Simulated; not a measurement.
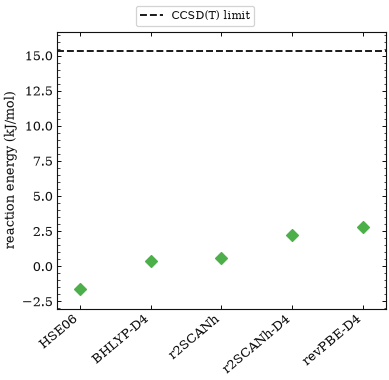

Electronic reaction energy of C₂HClF₄ (FC(Cl)C(F)(F)F) + HF (F) → CHClF₂ (FC(F)Cl) + CHF₃ (FC(F)F) (SMILES in brackets) at several levels (functionals in def2-TZVPP unless a basis is named), isolated molecules at PBE0-D4 triple-zeta geometries, minima by their frequencies, no zero-point or thermal terms. The line is frozen-core CCSD(T) at the basis limit (MP2 extrapolated from triple and quadruple zeta, plus CCSD(T) less MP2 in a smaller set). No dispersion term is added to HSE06 and r2SCANh. The limit lies 6.5 kJ/mol from CCSD(T)/def2-TZVPP, so the line itself is uncertain by a part of that.

Question: Which level comes closest to the line (CCSD(T) limit), and which misses most?

Answer: Closest revPBE-D4 (2.8 kJ/mol), against 15.3 kJ/mol; farthest HSE06 (−1.6 kJ/mol).

Question: What range do the values span, the line included?

Answer: From −1.6 kJ/mol (HSE06) to 15.3 kJ/mol (CCSD(T) limit).
